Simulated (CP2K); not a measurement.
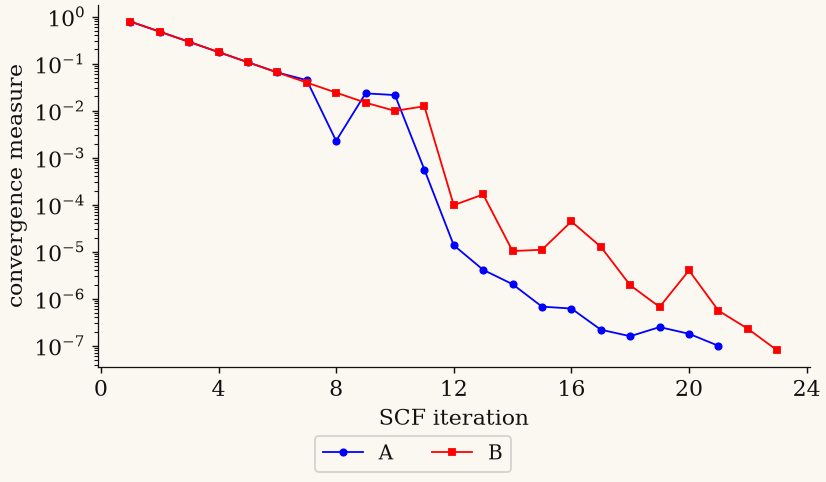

Two SCF runs that differ in one setting.
- system: phenanthrene (SMILES c1ccc2c(c1)ccc1ccccc12)
- method: RHF MNDO in CP2K 2026.2

A: usual settings
B: eps_diis set to 0.01 (from 0.1)

Which runs converged, and in how many iterations?

Answer. Run A converged in 21 iterations. Run B converged in 23 iterations. CP2K mixes the density linearly, with weight alpha, until the error falls below EPS_DIIS, and only then turns to DIIS. That happens at step 7 with the usual settings and at step 11 in the changed run. Both end at the same energy within 1 meV.

Of two timed runs behind this (inputs of 24 atoms), the shorter took 1.1 s of wall time and the longer 1.4 s, on one thread of Intel Xeon Platinum 8259CL (Skylake/Cascade Lake). The hosts were shared with other jobs.
